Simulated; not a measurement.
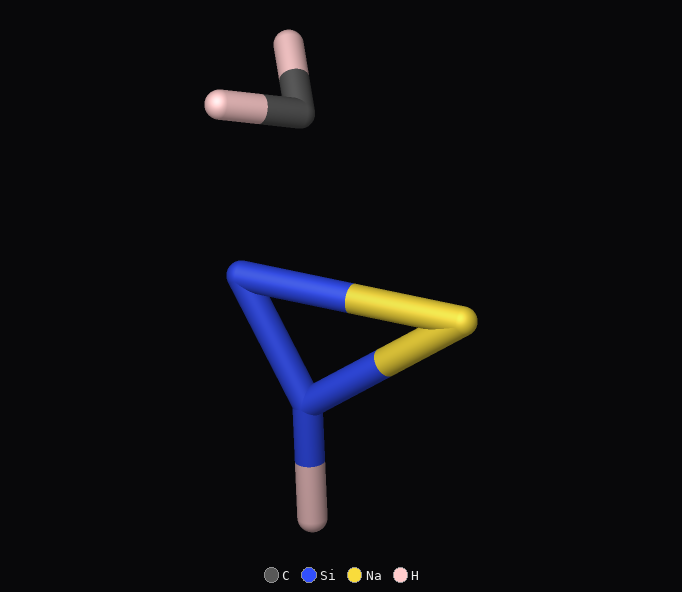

The picture shows the input geometry.

The calculation was set up as follows.

```yaml
crystal:
  periodic: [false, false, false]
  atoms:
    - {symbol: C, position_ang: [1.276952, -0.393794, 1.013008]}
    - {symbol: Si, position_ang: [-0.248553, 0.831298, -0.295801]}
    - {symbol: Si, position_ang: [-1.530708, 0.340955, -1.196612]}
    - {symbol: Na, position_ang: [-0.839009, -1.913231, -0.379913]}
    - {symbol: H, position_ang: [-2.629252, 0.601473, -2.057849]}
    - {symbol: H, position_ang: [1.195236, 0.178513, 1.901483]}
    - {symbol: H, position_ang: [2.169755, 0.007238, 0.605974]}
basis:
  gaussian: {orbitals: def2-SVP}
hamiltonian: {xc: pbe, dispersion: d4}
relax: {f_tol: 0.03, max_steps: 250}
```

Command:

```sh
dft run in.yaml --threads 2 --pin off --events-out ev --progress --plain --max-ram 4352MiB
```

What the program printed (its end):

```
mean field -21235.08716489 eV, -780.3750596506 hartree, gradient 6.8e-6 eV, S^2 0.000000; 2 other end points of the search recorded, 0 dependent functions left out
the calculation of the forces begins
reference -21235.08720650 eV, -780.3750611799 hartree; 24, 24 occupied and 56, 56 virtual orbitals, 899 factors
Total energy: -21235.28766813 eV, -780.3824280088 hartree
Atom 0 at     1.081560    -0.020735     0.816622 Å, force    -0.027605    -0.002326    -0.020409 eV/Å
Atom 1 at    -0.170721     0.709774    -0.221805 Å, force     0.018916    -0.018313     0.016598 eV/Å
Atom 2 at    -1.851584    -0.079036    -1.382857 Å, force     0.009032     0.003462     0.006269 eV/Å
Atom 3 at    -0.363648    -2.084799     0.000808 Å, force     0.006150    -0.003787     0.005098 eV/Å
Atom 4 at    -2.443711     1.184033    -1.994715 Å, force     0.002856     0.006064     0.001428 eV/Å
Atom 5 at     1.019663     0.068039     1.919166 Å, force    -0.002216     0.007076    -0.007728 eV/Å
Atom 6 at     2.122863    -0.124824     0.453071 Å, force    -0.007133     0.007824    -0.001257 eV/Å
Dipole moment:     0.319694    -1.167237     0.394203 e Å
```

The calculation behind this (7 atoms in its input) took 16 s of wall time on 2 threads of Arm Neoverse V2. The host was shared with other jobs. The program was a development build.
